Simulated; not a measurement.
# Layer-resolved density of states of three layers of 1T-SbTeI

The density of states of three layers of 1T-SbTeI, projected onto the atoms of each layer (LDA, 18 × 18 k-points in the plane). Symbols along the top name the layers, the dashed line is the valence edge. The brightest or darkest 1 % of values share one colour.

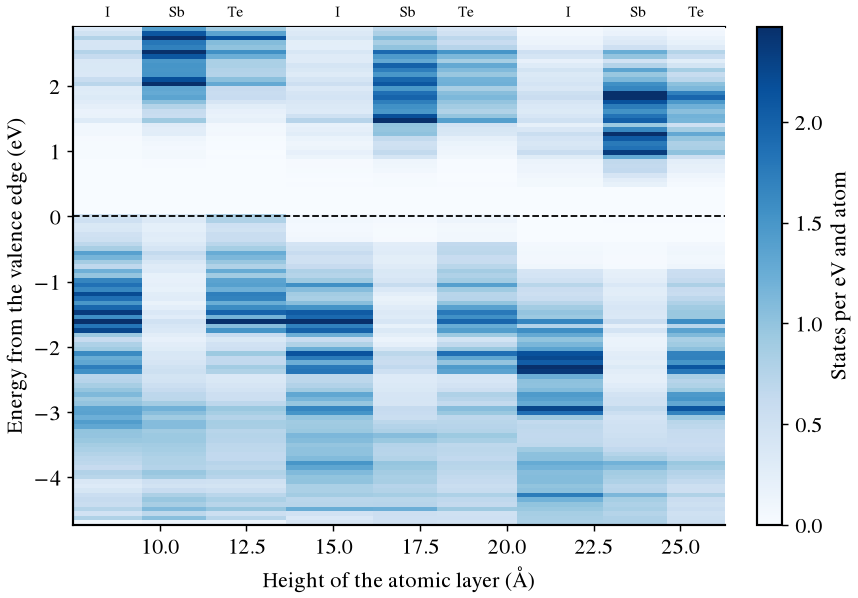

On this mesh of k-points the gap is 0.49 eV, and no layer has states in it. In the top 1 eV of the valence band the Te layer at 12.2 Å has the most states per atom (0.87 per eV), in the lowest 1 eV of the conduction band the Sb layer at 23.8 Å (1.28). Only some of the empty bands were computed, so the map stops below the last of them and may lack states near its top. Spin–orbit coupling is left out. The sheet is a model: the run doesn't tell whether it can be made.

Measured cost: 2.7 min on 4 threads of Arm Neoverse V2, shared host (SCF and DOS, LDA, SbTeI, 9 atoms, k-mesh 18×18×1, cutoff 420 eV).
